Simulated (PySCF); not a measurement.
Input file:

```
{"job": {"kind": "nmr", "xc": "PBE0", "basis": "pcSseg-1"}, "charge": 0, "multiplicity": 1}
F     -1.540288     2.011070    -0.200184
C     -1.045116     0.813311    -0.595338
C     -1.808053    -0.425315    -0.260920
C     -0.516143    -0.120530     0.440195
O      0.580909    -0.913415     0.156276
Si     2.151353    -0.344734     0.277306
H     -0.525741     0.865448    -1.558441
H     -1.799359    -1.233526    -0.996413
H     -2.726843    -0.315699     0.320132
H     -0.601773     0.222794     1.480687
H      2.451538     0.071112     1.681662
H      2.359286     0.827895    -0.626676
H      3.026689    -1.475413    -0.128915
```

Run with:

```sh
OMP_NUM_THREADS=1 python probes_run.py task.json out
```

Geometry: PBE0-D3(BJ)/def2-SVP.

Computed with PBE0/pcSseg-1, SCF density, gas phase, non-relativistic in PySCF 2.14.0.

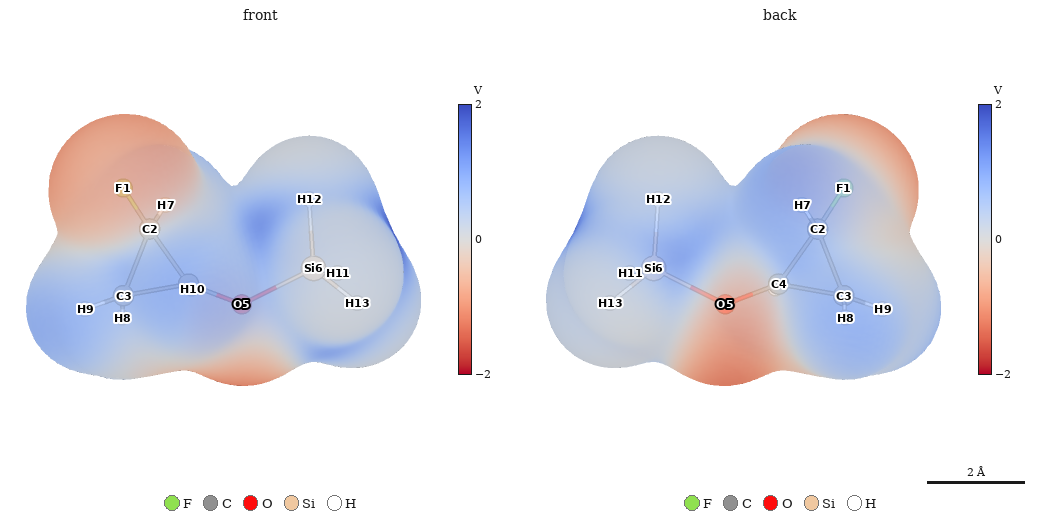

C3H7FOSi. The electrostatic potential painted on the density surface at 0.002 e/bohr³, seen from the front and from behind; the colour scale runs from red (negative) to blue (positive).

Q: Where is the surface potential most negative and most positive?

A: The most negative region (about −1.2 V) lies over O5, the most positive (about +1.6 V) over Si6. O5 is a likely acceptor of a hydrogen bond.

Q: What dipole moment does the calculation give?

A: Its dipole moment is 0.72 D.

Timing: the PBE0/pcSseg-1 NMR shielding run behind this (13 atoms in its input) took 18 s on one thread of Arm Neoverse V2, with a peak memory of 0.79 GiB. The host was shared, so the time is rough.
